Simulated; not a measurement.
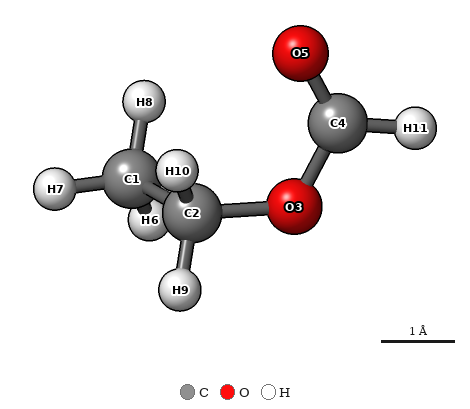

The structure as given in the input (ball-and-stick view, seen at a tilt; atoms are numbered from 1 in the order of the input). Bond lengths as drawn: C–C 1.51 Å, C–H 1.09 to 1.10 Å and C–O 1.20 to 1.44 Å.

Single-point calculation, with input and output: C3H6O2

C3H6O2, computed with RKS PBE0-D4/def2-TZVP.

The geometry comes from this level: dihedral held, the rest relaxed at PBE0-D4/def2-TZVP. Figures and captions count atoms from 1; the log counts them from 0 in places.

Input file
```yaml
crystal:
  periodic: [false, false, false]
  atoms:
    - { symbol: C, position_ang: [-1.38588028, 1.455828, 0.12773105] }
    - { symbol: C, position_ang: [-0.84647554, 0.08375281, 0.44626086] }
    - { symbol: O, position_ang: [0.06258238, -0.36209824, -0.5748843] }
    - { symbol: C, position_ang: [1.34421259, -0.05106005, -0.40627383] }
    - { symbol: O, position_ang: [1.81152307, 0.56522591, 0.50693191] }
    - { symbol: H, position_ang: [-1.86879363, 1.46634477, -0.85115394] }
    - { symbol: H, position_ang: [-2.12551174, 1.744493, 0.87811809] }
    - { symbol: H, position_ang: [-0.58617358, 2.19799224, 0.13550256] }
    - { symbol: H, position_ang: [-1.63927375, -0.66482052, 0.45368814] }
    - { symbol: H, position_ang: [-0.3300107, 0.07240746, 1.40690635] }
    - { symbol: H, position_ang: [1.92546085, -0.45521309, -1.24824996] }
basis:
  gaussian: { orbitals: def2-TZVP }
hamiltonian:
  xc: pbe0
  dispersion: d4
output:
  forces: true
```

Hardware: 4 threads of Intel Xeon @ 2.50GHz (Skylake/Cascade Lake), 189 GiB of memory available, shared host.

Launched with:
```bash
dft run input.yaml --threads 4 --pin off --max-ram 10240MiB --backend cpu --events-out ev --progress --plain --runs-dir out
```

What the program printed
```
Engine: dft, x86_64-unknown-linux-gnu
Functional definition: PBE0
  parameter a = 0.25
  parameter kappa = 0.804
  parameter beta = 0.06672455060314922
  exchange = (1 - a)*pbe_x(kappa = kappa, mu = beta*pi^2/3) + a*exact_x
  correlation = pbe_c(beta = beta)
1106 factors; their error is unknown
mean field evaluation 1: about -7290.1645 eV, gradient 6.3e1 eV
mean field evaluation 2: about -7284.4847 eV, gradient 8.3e1 eV
mean field evaluation 4: about -7297.6748 eV, gradient 5.3e0 eV
mean field evaluation 8: about -7297.7212 eV, gradient 5.3e-1 eV
mean field evaluation 16: about -7297.7216 eV, gradient 6.9e-5 eV
mean field -7297.72157912 eV, -268.1863214594 hartree, gradient 1.2e-5 eV, S^2 0.000000; 0 other end points of the search recorded, 0 dependent functions left out
the calculation of the forces begins
reference -7297.72160716 eV, -268.1863224896 hartree; 20, 20 occupied and 171, 171 virtual orbitals, 1106 factors
Total energy: -7297.86842826 eV, -268.1917180658 hartree
Atom 0 at    -1.385880     1.455828     0.127731 Å, force     0.016773     0.009604     0.011537 eV/Å
Atom 1 at    -0.846476     0.083753     0.446261 Å, force    -0.025041    -0.004465    -0.022141 eV/Å
Atom 2 at     0.062582    -0.362098    -0.574884 Å, force     0.011057    -0.028615     0.023930 eV/Å
Atom 3 at     1.344213    -0.051060    -0.406274 Å, force    -0.002644     0.023599    -0.013083 eV/Å
Atom 4 at     1.811523     0.565226     0.506932 Å, force    -0.000082    -0.000333    -0.000363 eV/Å
Atom 5 at    -1.868794     1.466345    -0.851154 Å, force     0.000115    -0.000042    -0.000101 eV/Å
Atom 6 at    -2.125512     1.744493     0.878118 Å, force     0.000075     0.000058    -0.000089 eV/Å
Atom 7 at    -0.586174     2.197992     0.135503 Å, force     0.000043     0.000026    -0.000033 eV/Å
Atom 8 at    -1.639274    -0.664821     0.453688 Å, force    -0.000403     0.000346     0.000431 eV/Å
Atom 9 at    -0.330011     0.072407     1.406906 Å, force     0.000159    -0.000123    -0.000085 eV/Å
Atom 10 at     1.925461    -0.455213    -1.248250 Å, force    -0.000052    -0.000055    -0.000001 eV/Å
Dipole moment:    -0.384111    -0.098341    -0.132193 e Å
```

Results in brief

- outcome: converged
- total energy: −7297.8684 eV
- mean-field energy: −7297.7216 eV
- SCF solution under orbital rotations: stable
- largest force (length of the vector): 0.039 eV/Å
- wall time: 5.4 s (CPU time 17 s)
- peak memory: 0.43 GiB
